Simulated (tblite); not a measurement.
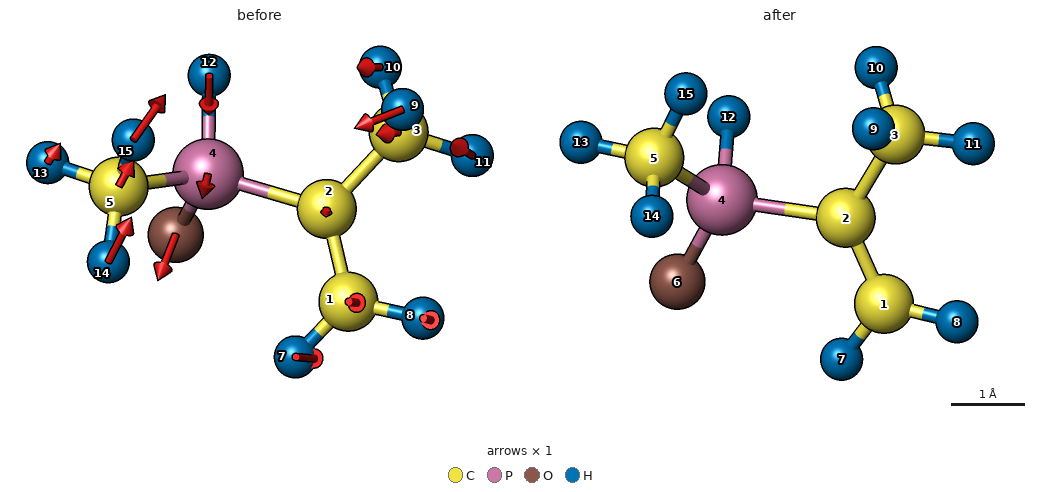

The structure of C₄H₉OP before (left) and after (right) a relaxation, at one scale. The red arrows give the displacements, at their true length.

The picture is a ball-and-stick view, seen at a tilt.

Level of theory: tblite, GFN2-xTB geometry optimisation, gas phase. 

Q: Summarise the run.

A: Over 168 geometry steps the energy falls by 53.8 kJ/mol. The largest moves after the best rigid fit, 0.88 Å, are those of H7 and H15. Largest moves by element: H 0.88 Å, O 0.80 Å, C 0.53 Å, P 0.39 Å. Near-neighbour distances that change, for instance: P4–O6 1.537 → 1.463 Å, C3–H11 1.138 → 1.088 Å, P4–C5 1.789 → 1.828 Å, C5–H13 1.127 → 1.089 Å. Among the angles between lasting bonds that change: C2–P4–C5 114.1° → 106.9°, P4–C5–H14 114.3° → 107.8°, C2–P4–H12 109.0° → 102.6°. Among other motions, groups turn about C2–P4 by about 45°.

Run time: the GFN2-xTB geometry optimisation behind this (15 atoms in its input) took 0.68 s (wall time) on one thread of Arm Neoverse V2, with a peak memory of 0.18 GiB. The host was shared with other jobs.
